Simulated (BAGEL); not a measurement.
**HF/def2-TZVP (density fitting with qzvpp-jkfit) run of BHCl2 (SMILES [H]B(Cl)Cl)**

Aim: the energy change on altering one bond length of BHCl2 at HF/def2-TZVP (density fitting with qzvpp-jkfit), from 2 runs. 

The results are computed with BAGEL 1.2.2.

1 further run of the same task is left out (set aside as unsound or not needed).

## 1. The structure to begin with

BHCl2 has 4 atoms, charge 0, and is taken as a singlet. SMILES: `[H]B(Cl)Cl`. The coordinates come from a GFN2-xTB relaxation.

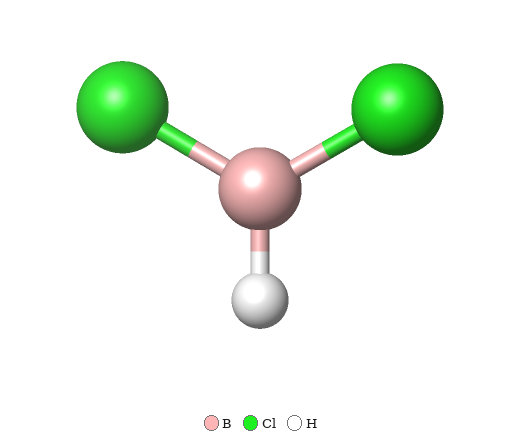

The structure, seen from a chosen angle (boron pink, chlorine green, hydrogen white).

## 2. A single-point energy at HF/def2-TZVP (density fitting with qzvpp-jkfit)

input.json reads:

```json
{ "bagel": [

{
  "title": "molecule",
  "basis": "def2-tzvp.json",
  "df_basis": "qzvpp-jkfit",
  "angstrom": true,
  "geometry": [
    { "atom": "B", "xyz": [   -0.067270,   -0.112350,    0.001160 ] },
    { "atom": "Cl", "xyz": [    1.633390,   -0.145760,    0.012580 ] },
    { "atom": "Cl", "xyz": [   -0.893540,    1.375320,   -0.017490 ] },
    { "atom": "H", "xyz": [   -0.672580,   -1.117210,    0.003750 ] }
  ]
},
{ "title": "hf" },
{ "title": "print", "file": "orbitals.molden", "orbitals": true }

]}
```

The basis set def2-TZVP is read from a file made from the Basis Set Exchange's data (not shown).

Run with:

```console
$ BAGEL_NUM_THREADS=1 BAGEL input.json > input.out
```

The log of the run:

```text
* using 1 threads per process

  ===============================================================
  ===============================================================

  *** Geometry ***

  { "atom" : "B", "xyz" : [     -0.127122,     -0.212311,      0.002192 ] },
  { "atom" : "Cl", "xyz" : [      3.086660,     -0.275446,      0.023773 ] },
  { "atom" : "Cl", "xyz" : [     -1.688546,      2.598978,     -0.033051 ] },
  { "atom" : "H", "xyz" : [     -1.270992,     -2.111221,      0.007086 ] },

  Number of auxiliary basis functions:      349

  Since a DF basis is specified, we compute 2- and 3-index integrals:
    o Being stored without compression. Storage requirement is 0.034 GB

  Number of basis functions:      111
  Number of electrons      :       40

    * METHOD: MOLECULE                             0.22

  *** RHF ***

  === Nuclear Repulsion ===
   114.1678531993

      * DIIS with orbital gradients will be used.

  === RHF iteration (def2-tzvp.json) ===
      0       -944.31116719          0.00989834           0.10
      1       -944.36152908          0.00490198           0.08
      2       -944.37198088          0.00114232           0.08
      3       -944.37289131          0.00024745           0.08
      4       -944.37293990          0.00007664           0.08
      5       -944.37294709          0.00001730           0.08
      6       -944.37294741          0.00000421           0.08
      7       -944.37294743          0.00000145           0.07
      8       -944.37294743          0.00000039           0.07
      9       -944.37294743          0.00000013           0.07
     10       -944.37294743          0.00000005           0.07
     11       -944.37294743          0.00000001           0.08
     12       -944.37294743          0.00000000           0.07
    * SCF iteration converged.

    * Permanent dipole moment:
           (    0.124867,     0.210901,    -0.001503) a.u.

    * METHOD: HF                                   1.22

    * METHOD: PRINT                                0.03

  ===============================================================
```

Run time: 1.7 s. Hardware: 1 thread of Intel Xeon Platinum 8259CL at 2.50GHz (Skylake/Cascade Lake), shared host; peak memory 0.11 GiB.

## 3. The distorted shape, same level

hf.json reads:

```json
{ "bagel": [

{
  "title": "molecule",
  "basis": "def2-tzvp.json",
  "df_basis": "qzvpp-jkfit",
  "angstrom": "true",
  "geometry": [
    { "atom": "B", "xyz": [       0.023548,       0.038414,       0.000771 ] },
    { "atom": "Cl", "xyz": [       1.724208,       0.005004,       0.012191 ] },
    { "atom": "Cl", "xyz": [      -0.802722,       1.526084,      -0.017879 ] },
    { "atom": "H", "xyz": [      -0.672580,      -1.117210,       0.003750 ] }
  ]
},

{
  "title": "hf"
},

{
  "title": "print",
  "file": "orbitals.molden",
  "orbitals": "true"
}

]}
```

The basis set def2-TZVP is read from a file made from the Basis Set Exchange's data (not shown).

Run with:

```console
$ BAGEL_NUM_THREADS=1 BAGEL hf.json > hf.out
```

The log of the run:

```text
* using 1 threads per process

  ===============================================================
  ===============================================================

  *** Geometry ***

  { "atom" : "B", "xyz" : [      0.044499,      0.072592,      0.001457 ] },
  { "atom" : "Cl", "xyz" : [      3.258281,      0.009456,      0.023038 ] },
  { "atom" : "Cl", "xyz" : [     -1.516925,      2.883881,     -0.033786 ] },
  { "atom" : "H", "xyz" : [     -1.270992,     -2.111221,      0.007086 ] },

  Number of auxiliary basis functions:      349

  Since a DF basis is specified, we compute 2- and 3-index integrals:
    o Being stored without compression. Storage requirement is 0.034 GB

  Number of basis functions:      111
  Number of electrons      :       40

    * METHOD: MOLECULE                             0.23

  *** RHF ***

  === Nuclear Repulsion ===
   113.4817790024

      * DIIS with orbital gradients will be used.

  === RHF iteration (def2-tzvp.json) ===
      0       -944.29642895          0.01008866           0.07
      1       -944.34912299          0.00521877           0.07
      2       -944.36107325          0.00113545           0.07
      3       -944.36203871          0.00025593           0.07
      4       -944.36209204          0.00007617           0.07
      5       -944.36209918          0.00001761           0.07
      6       -944.36209951          0.00000424           0.07
      7       -944.36209953          0.00000144           0.07
      8       -944.36209953          0.00000039           0.07
      9       -944.36209953          0.00000014           0.08
     10       -944.36209953          0.00000005           0.06
     11       -944.36209953          0.00000001           0.07
     12       -944.36209953          0.00000000           0.06
    * SCF iteration converged.

    * Permanent dipole moment:
           (    0.073548,     0.125640,    -0.001162) a.u.

    * METHOD: HF                                   1.07

    * METHOD: PRINT                                0.03

  ===============================================================
```

Run time: 1.6 s. Hardware: 1 thread of Intel Xeon Platinum 8259CL at 2.50GHz (Skylake/Cascade Lake), shared host; peak memory 0.11 GiB.

## 4. Results

Level: HF/def2-TZVP (density fitting with qzvpp-jkfit).

| quantity | value |
| --- | --- |
| first shape: total energy | -944.37295 Eh |
| first shape: dipole moment | 0.62 D |
| first shape: HOMO energy | -12.60 eV |
| first shape: LUMO energy | 2.11 eV |
| first shape: HOMO–LUMO gap | 14.71 eV |
| distorted shape: total energy | -944.36210 Eh |
| distorted shape: dipole moment | 0.37 D |
| distorted shape: HOMO energy | -12.30 eV |
| distorted shape: LUMO energy | 2.07 eV |
| distorted shape: HOMO–LUMO gap | 14.37 eV |
| energy change with the B1–H4 bond stretched from 1.173 to 1.349 Å | 0.295 eV |

What this shows: With the B1–H4 bond stretched from 1.173 to 1.349 Å the energy rises by 0.30 eV (6.8 kcal/mol). The first shape isn't relaxed at this level, so the change isn't measured from a minimum.
